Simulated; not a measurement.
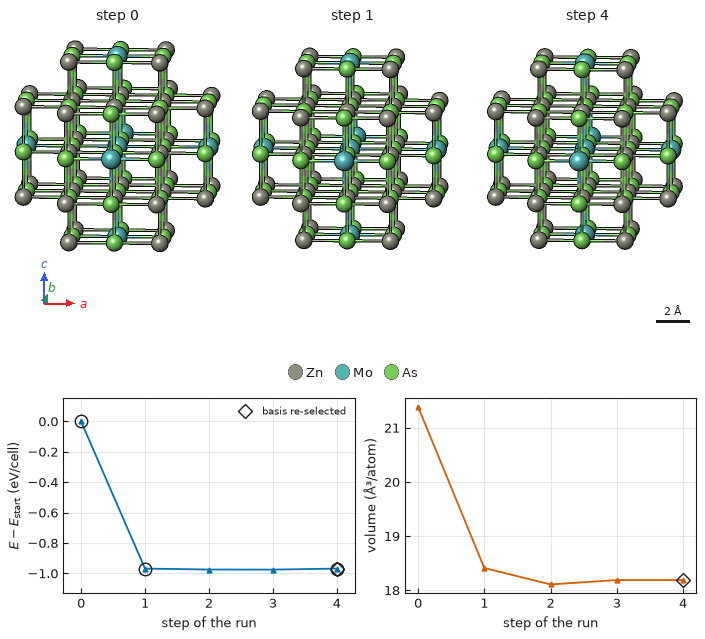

Frames of a relaxation of crystalline Zn₃MoAs₄ (a generated structure, set up in Pm-3m) (coarse preliminary run), marked on the history of the run. A ball-and-stick model of the cell of the calculation, seen from a free direction.

Computed with an electronic-structure code, DFT PBE, scalar-relativistic, plane waves, PAW.

Input
```yaml
crystal:
  lattice:
    - [5.55200897, 0.0, 0.0]
    - [0.0, 5.55200897, 0.0]
    - [0.0, 0.0, 5.55200897]
  atoms:
    - { symbol: Zn, position: [0.0, 0.0, 0.5] }
    - { symbol: Zn, position: [0.0, 0.5, 0.0] }
    - { symbol: Zn, position: [0.5, 0.0, 0.0] }
    - { symbol: Mo, position: [0.5, 0.5, 0.5] }
    - { symbol: As, position: [0.0, 0.0, 0.0] }
    - { symbol: As, position: [0.5, 0.5, 0.0] }
    - { symbol: As, position: [0.5, 0.0, 0.5] }
    - { symbol: As, position: [0.0, 0.5, 0.5] }
basis:
  ecutwfc: 420
kpoints:
  mp_grid: { grid: [4, 4, 4] }
hamiltonian:
  xc: pbe
scf:
  occupations: { method: gaussian, width: 0.1 }
  lower_state_search: "off"
output:
  forces: true
  stress: true
  eigenvalues: true
relax:
  adjacent_minimum: "off"
  f_tol: 0.04
  max_steps: 70
  cell: { stress_tol: 0.4 }
```

Command:
```bash
dft run input.yaml --threads 1 --pin off --max-ram 2048MiB --backend cpu --events-out ev --progress --plain --runs-dir out
```

Q: What happens along the run?

A: Over 3 accepted moves (4 points after the start) the energy falls by 0.968 eV per cell of the calculation. All forces vanish by symmetry, so only the cell relaxes. The pressure goes from −10.36 to −0.02 GPa. At 1 point the geometry stayed and the basis and grid were re-selected for the new cell (energy shift of 6.8 meV per cell of the calculation at most each time). No atom moves by more than 0.005 Å relative to the cell. The volume changes by −15.0 %, with a = b = c 5.552 → 5.260 Å (−5.3 %). Among the contacts that change: Zn1–As5 2.776 → 2.630 Å, Mo4–As6 2.776 → 2.630 Å. The space group stays Pm-3m (No. 221). Cost: 33 s on 1 thread of Arm Neoverse V2 (shared host), peak memory 0.48 GiB. Energy changes below include the shifts from bases selected anew. From step 0 to 1: volume −13.9 %, energy −0.968 eV per cell of the calculation. From step 1 to 4: volume −1.2 %, energy −0.1 meV per cell of the calculation.
